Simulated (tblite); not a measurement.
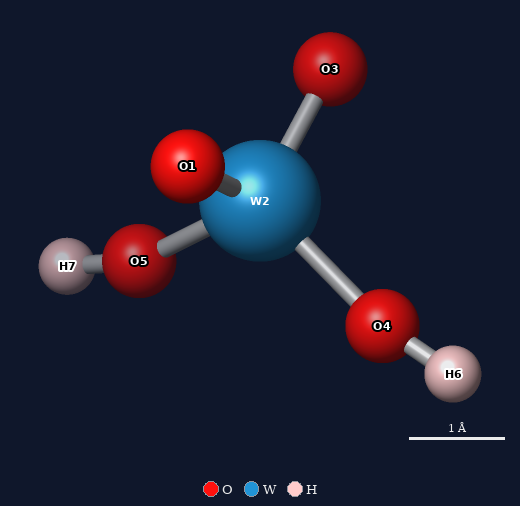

Figure 1. The starting structure (ball-and-stick view, seen at a tilt; atoms are numbered from 1 in the order of the input). Sticks mark near contacts. Bond lengths as drawn: H–O 0.97 Å and O–W 1.69 to 1.87 Å.

Geometry relaxation of WH$_{2}$O$_{4}$ (part 1 of 2)

The run: geometry relaxation of WH$_{2}$O$_{4}$. Method and program: IPEA1-xTB, R-SCC (tblite 0.8.0).

The geometry comes from this level: GFN2-xTB.

Input (xtb_job.py):
```python
import json
import numpy as np
from ase import Atoms
from ase.units import Bohr
from tblite.ase import TBLite
from ase.units import kJ, mol as mol_
from ase.units import Debye
from ase.optimize import BFGS
from ase.vibrations import Infrared
from ase.thermochemistry import IdealGasThermo

atoms = Atoms(["O", "W", "O", "O", "O", "H", "H"], positions=Bohr * np.array([
    [-2.420437, 2.817997, -0.031313],
    [-0.170397, 0.603824, 0.510831],
    [1.280365, 1.140979, 3.315373],
    [-1.675450, -2.583955, 0.558395],
    [2.225304, 0.721762, -2.075448],
    [-2.795415, -3.981313, 0.918426],
    [3.556030, 1.280686, -3.196264],
]))
start = atoms.get_positions()

atoms.calc = TBLite(method="IPEA1-xTB", accuracy=0.01, verbosity=0)
opt = BFGS(atoms, trajectory="opt.traj", logfile="-")
done = opt.run(fmax=0.005, steps=300)
print("converged:", done, "after", opt.nsteps, "steps")
print("Final positions (angstrom):")
for a in atoms:
    print(f"{a.symbol:<2} {a.x:12.6f} {a.y:12.6f} {a.z:12.6f}")
print(f"Potential energy: {atoms.get_potential_energy() / (kJ / mol_):.6f} kJ/mol")
print(f"Dipole: {np.linalg.norm(atoms.get_dipole_moment()) / Debye:.4f} D")
for a, q in zip(atoms, atoms.get_charges()):
    print(f"{a.symbol}{a.index + 1} {q:+.4f}")
vib = Infrared(atoms, delta=0.005, nfree=2)
vib.run()
vib.summary()
nvib = 3 * len(atoms) - 6
keep = np.sort(np.argsort(np.abs(vib.get_energies()))[-nvib:])  # drop translations and rotations, keep imaginary modes
hnu = vib.get_energies()[keep]
thermo = IdealGasThermo(vib_energies=hnu, potentialenergy=atoms.get_potential_energy(), atoms=atoms, geometry="nonlinear",
                        symmetrynumber=2, spin=0.0, ignore_imag_modes=True)
G = thermo.get_gibbs_energy(temperature=700.0, pressure=101325.0)
H, S = thermo.get_enthalpy(700.0, verbose=False), thermo.get_entropy(700.0, 101325.0, verbose=False)
json.dump(dict(energy=atoms.get_potential_energy(), forces=atoms.get_forces().tolist(), dipole=atoms.get_dipole_moment().tolist(), charges=atoms.get_charges().tolist(),
               symbols=atoms.get_chemical_symbols(), start=start.tolist(), final=atoms.positions.tolist(), success=bool(done), hnu=[[e.real, e.imag] for e in hnu], G=G, H=H, S=S, zpe=thermo.get_ZPE_correction(), intensities=vib.intensities[keep].tolist()), open("results.json", "w"))
```

Machine: 1 thread of AMD EPYC (Zen 5), 128 GiB of memory available, shared host.

Launch command:
```bash
python xtb_job.py
```

What the program printed:
```
Step     Time          Energy          fmax
BFGS:    0 17:35:07     -607.771419        2.438749
BFGS:    1 17:35:07     -607.881646        1.350182
BFGS:    2 17:35:07     -607.962581        0.738164
BFGS:    3 17:35:07     -607.992454        0.186578
BFGS:    4 17:35:07     -607.993333        0.085732
BFGS:    5 17:35:07     -607.994364        0.119733
BFGS:    6 17:35:07     -607.996567        0.142976
BFGS:    7 17:35:07     -607.997352        0.095378
BFGS:    8 17:35:07     -607.997616        0.047078
BFGS:    9 17:35:07     -607.997742        0.059639
BFGS:   10 17:35:07     -607.997978        0.085607
BFGS:   11 17:35:07     -607.998704        0.121111
BFGS:   12 17:35:07     -607.999195        0.109182
BFGS:   13 17:35:07     -607.999464        0.050555
BFGS:   14 17:35:07     -607.999604        0.043779
BFGS:   15 17:35:07     -607.999769        0.058653
BFGS:   16 17:35:07     -607.999986        0.064197
BFGS:   17 17:35:07     -608.000135        0.040034
BFGS:   18 17:35:07     -608.000171        0.011026
BFGS:   19 17:35:07     -608.000179        0.010515
BFGS:   20 17:35:08     -608.000189        0.014226
BFGS:   21 17:35:08     -608.000211        0.023947
BFGS:   22 17:35:08     -608.000247        0.028877
BFGS:   23 17:35:08     -608.000281        0.020391
BFGS:   24 17:35:08     -608.000295        0.008703
BFGS:   25 17:35:08     -608.000298        0.003365
converged: True after 25 steps
Final positions (angstrom):
O     -1.250287     1.493659    -0.000900
W     -0.085045     0.292238     0.242101
O      0.645254     0.598606     1.736403
O     -0.888878    -1.291032     0.305115
O      1.143551     0.409437    -1.036060
H     -1.397028    -2.103478     0.442054
H      1.832431     0.600560    -1.688713
Potential energy: -58663.111172 kJ/mol
Dipole: 7.3077 D
O1 -0.3682
W2 +0.7873
O3 -0.3682
O4 -0.3143
O5 -0.3142
H6 +0.2888
H7 +0.2888
-------------------------------------
 Mode    Frequency        Intensity
  #    meV     cm^-1   (D/Å)^2 amu^-1
-------------------------------------
  0    0.7i      5.3i     0.1812
  1    0.3i      2.4i     0.2800
  2    0.1i      1.1i     0.3224
  3    0.0i      0.0i     0.0000
  4    0.0       0.0      0.0000
  5    0.0       0.1      0.0014
  6   21.6     174.2      0.0009
  7   27.7     223.6      0.0026
  8   29.7     239.7      0.0012
  9   30.4     245.4      1.1164
 10   38.3     308.9      0.6112
 11   57.2     461.6      0.0010
 12   60.7     489.3     11.2922
 13   74.5     601.3      9.5648
 14   74.8     603.1      1.9729
 15   88.7     715.1      0.7167
 16   89.5     721.9      3.7906
 17  124.4    1003.1      0.9821
 18  127.4    1027.6      1.8161
 19  499.0    4024.7      1.6763
 20  499.1    4025.6      0.3709
-------------------------------------
Zero-point energy: 0.922 eV
Static dipole moment: 7.308 D
Maximum force on atom in `equilibrium`: 0.0034 eV/Å

Enthalpy components at T = 700.00 K:
===============================
Enthalpy components at T = 700.00 K:
===============================
E_pot               -608.000 eV
E_ZPE                  0.922 eV
Cv_trans (0->T)        0.090 eV
Cv_rot (0->T)          0.090 eV
Cv_vib (0->T)          0.455 eV
-------------------------------
U                   -606.443 eV
===============================
(C_v -> C_p)           0.060 eV
-------------------------------
H                   -606.383 eV
===============================

Entropy components at T = 700.00 K and P = 101325.0 Pa:
=================================================
{"":15s}{"S":13s}     {"T*S:13s}
S_trans (1 bar)    0.0020257 eV/K        1.418 eV
S_rot              0.0011905 eV/K        0.833 eV
S_elec             0.0000000 eV/K        0.000 eV
S_vib              0.0012734 eV/K        0.891 eV
S (1 bar -> P)    -0.0000011 eV/K       -0.001 eV
-------------------------------------------------
S                  0.0044884 eV/K        3.142 eV
=================================================

Free energy components at T = 700.00 K and P = 101325.0 Pa:
=======================
    H       -606.383 eV
 -T*S         -3.142 eV
-----------------------
    G       -609.525 eV
=======================
```

Trajectory as extended XYZ (Å, eV, eV/Å), 26 frames, from step=0 to step=25:
```
7
Properties=species:S:1:pos:R:3:forces:R:3 step=0 energy=-607.77142
O    -1.2808    1.4912   -0.0166    0.3176  -0.1498   0.2628
W    -0.0902    0.3195    0.2703    0.5251  -1.8247  -1.5305
O     0.6775    0.6038    1.7544   -0.2988   0.1191  -0.2718
O    -0.8866   -1.3674    0.2955    0.7216   1.8864   0.1138
O     1.1776    0.3819   -1.0983   -1.3042   0.1420   1.5298
H    -1.4793   -2.1068    0.4860    0.0468  -0.0791  -0.0514
H     1.8818    0.6777   -1.6914   -0.0082  -0.0939  -0.0528
7
Properties=species:S:1:pos:R:3:forces:R:3 step=1 energy=-607.88165
O    -1.2763    1.4891   -0.0128    0.7730  -0.6849   0.2629
W    -0.0827    0.2935    0.2485    0.0783  -0.1942  -0.1574
O     0.6733    0.6055    1.7505   -0.5530  -0.1105  -0.9314
O    -0.8763   -1.3404    0.2971   -0.4931  -0.0264   0.3525
O     1.1589    0.3840   -1.0764    0.2955   0.5308   0.0106
H    -1.4786   -2.1080    0.4853    0.8813   0.9748  -0.3100
H     1.8817    0.6764   -1.6921   -0.9821  -0.4896   0.7729
7
Properties=species:S:1:pos:R:3:forces:R:3 step=2 energy=-607.96258
O    -1.2623    1.4776   -0.0069    0.5101  -0.4940   0.1099
W    -0.0776    0.2770    0.2347   -0.0514   0.1857   0.1571
O     0.6627    0.6047    1.7345   -0.3298  -0.1392  -0.6347
O    -0.8784   -1.3269    0.3033   -0.3293  -0.0904   0.1980
O     1.1538    0.3930   -1.0650    0.2417   0.3135  -0.0609
H    -1.4649   -2.0938    0.4802    0.4996   0.5139  -0.1768
H     1.8667    0.6683   -1.6808   -0.5409  -0.2896   0.4075
7
Properties=species:S:1:pos:R:3:forces:R:3 step=3 energy=-607.99245
O    -1.2453    1.4625   -0.0017   -0.1281   0.0991  -0.0926
W    -0.0748    0.2674    0.2267    0.0171  -0.0549  -0.0398
O     0.6510    0.6017    1.7144    0.1051  -0.0401   0.1371
O    -0.8818   -1.3140    0.3098   -0.0618   0.0339   0.0341
O     1.1499    0.4030   -1.0542    0.0150   0.0687   0.0402
H    -1.4505   -2.0800    0.4748    0.0533  -0.0455  -0.0298
H     1.8515    0.6594   -1.6699   -0.0006  -0.0612  -0.0492
7
Properties=species:S:1:pos:R:3:forces:R:3 step=4 energy=-607.99333
O    -1.2474    1.4641   -0.0031   -0.0149  -0.0098  -0.0617
W    -0.0747    0.2673    0.2267   -0.0252   0.0577   0.0431
O     0.6527    0.6012    1.7166    0.0367  -0.0607   0.0112
O    -0.8827   -1.3143    0.3101   -0.0349   0.0730   0.0285
O     1.1505    0.4037   -1.0542   -0.0023   0.0639   0.0560
H    -1.4501   -2.0808    0.4745    0.0368  -0.0656  -0.0250
H     1.8518    0.6587   -1.6707    0.0037  -0.0585  -0.0520
7
Properties=species:S:1:pos:R:3:forces:R:3 step=5 energy=-607.99436
O    -1.2491    1.4650   -0.0054    0.0357  -0.0481  -0.0349
W    -0.0752    0.2684    0.2276   -0.0266   0.0937   0.0696
O     0.6546    0.5995    1.7183   -0.0071  -0.0597  -0.0504
O    -0.8843   -1.3129    0.3110   -0.0435   0.0503   0.0296
O     1.1510    0.4058   -1.0530    0.0049   0.0609   0.0450
H    -1.4487   -2.0827    0.4737    0.0534  -0.0356  -0.0287
H     1.8518    0.6569   -1.6723   -0.0169  -0.0615  -0.0303
7
Properties=species:S:1:pos:R:3:forces:R:3 step=6 energy=-607.99657
O    -1.2526    1.4660   -0.0124    0.1050  -0.0802   0.0262
W    -0.0764    0.2718    0.2301   -0.0445   0.1139   0.0742
O     0.6593    0.5933    1.7213   -0.0701  -0.0289  -0.1003
O    -0.8902   -1.3069    0.3149   -0.0169   0.0301   0.0102
O     1.1519    0.4137   -1.0476    0.0250   0.0321   0.0015
H    -1.4423   -2.0873    0.4702    0.0476  -0.0135  -0.0211
H     1.8503    0.6494   -1.6766   -0.0460  -0.0534   0.0093
7
Properties=species:S:1:pos:R:3:forces:R:3 step=7 energy=-607.99735
O    -1.2530    1.4657   -0.0155    0.0621  -0.0201   0.0375
W    -0.0772    0.2737    0.2313   -0.0010   0.0669   0.0444
O     0.6607    0.5898    1.7217   -0.0694  -0.0029  -0.0653
O    -0.8934   -1.3026    0.3172   -0.0213  -0.0203  -0.0006
O     1.1524    0.4185   -1.0442   -0.0028  -0.0019   0.0092
H    -1.4379   -2.0896    0.4679    0.0507   0.0108  -0.0178
H     1.8484    0.6445   -1.6784   -0.0183  -0.0325  -0.0073
7
Properties=species:S:1:pos:R:3:forces:R:3 step=8 energy=-607.99762
O    -1.2525    1.4656   -0.0162    0.0243   0.0222   0.0337
W    -0.0773    0.2746    0.2317   -0.0245   0.0071  -0.0034
O     0.6602    0.5885    1.7211   -0.0328   0.0184   0.0143
O    -0.8950   -1.3009    0.3182    0.0175   0.0169  -0.0171
O     1.1522    0.4205   -1.0422    0.0211  -0.0094  -0.0228
H    -1.4351   -2.0902    0.4666    0.0180  -0.0266  -0.0064
H     1.8474    0.6420   -1.6792   -0.0236  -0.0287   0.0018
7
Properties=species:S:1:pos:R:3:forces:R:3 step=9 energy=-607.99774
O    -1.2517    1.4659   -0.0156   -0.0099   0.0539   0.0235
W    -0.0776    0.2749    0.2317    0.0095  -0.0108  -0.0141
O     0.6593    0.5885    1.7210   -0.0210   0.0204   0.0324
O    -0.8950   -1.3001    0.3182    0.0027  -0.0119  -0.0163
O     1.1524    0.4208   -1.0420   -0.0159  -0.0229   0.0090
H    -1.4340   -2.0907    0.4662    0.0257  -0.0120  -0.0080
H     1.8466    0.6408   -1.6793    0.0089  -0.0167  -0.0265
7
Properties=species:S:1:pos:R:3:forces:R:3 step=10 energy=-607.99798
O    -1.2507    1.4673   -0.0142   -0.0382   0.0759   0.0107
W    -0.0780    0.2755    0.2317    0.0219  -0.0307  -0.0207
O     0.6574    0.5889    1.7213   -0.0034   0.0207   0.0544
O    -0.8951   -1.2995    0.3177    0.0021  -0.0165  -0.0186
O     1.1524    0.4207   -1.0416   -0.0241  -0.0272   0.0139
H    -1.4318   -2.0917    0.4653    0.0237  -0.0102  -0.0070
H     1.8458    0.6388   -1.6802    0.0180  -0.0120  -0.0326
7
Properties=species:S:1:pos:R:3:forces:R:3 step=11 energy=-607.99870
O    -1.2477    1.4744   -0.0092   -0.0772   0.0911  -0.0200
W    -0.0795    0.2782    0.2323    0.0317  -0.0495  -0.0359
O     0.6505    0.5907    1.7238    0.0394   0.0149   0.0931
O    -0.8956   -1.2975    0.3155   -0.0012  -0.0291  -0.0234
O     1.1525    0.4198   -1.0404   -0.0467  -0.0356   0.0275
H    -1.4233   -2.0962    0.4621    0.0241   0.0096  -0.0061
H     1.8430    0.6306   -1.6841    0.0299  -0.0015  -0.0352
7
Properties=species:S:1:pos:R:3:forces:R:3 step=12 energy=-607.99919
O    -1.2461    1.4815   -0.0054   -0.0755   0.0710  -0.0342
W    -0.0811    0.2812    0.2331    0.0362  -0.0420  -0.0021
O     0.6453    0.5921    1.7275    0.0409   0.0005   0.0616
O    -0.8962   -1.2960    0.3133    0.0098  -0.0144  -0.0278
O     1.1525    0.4188   -1.0392   -0.0399  -0.0328   0.0155
H    -1.4153   -2.1006    0.4590    0.0186   0.0193  -0.0045
H     1.8408    0.6230   -1.6882    0.0098  -0.0016  -0.0085
```

Run time: the tblite run behind this (7 atoms in its input) took 1 s of wall time on one thread of AMD EPYC 9R45 (Zen 5). The machine was shared, so the time is rough.
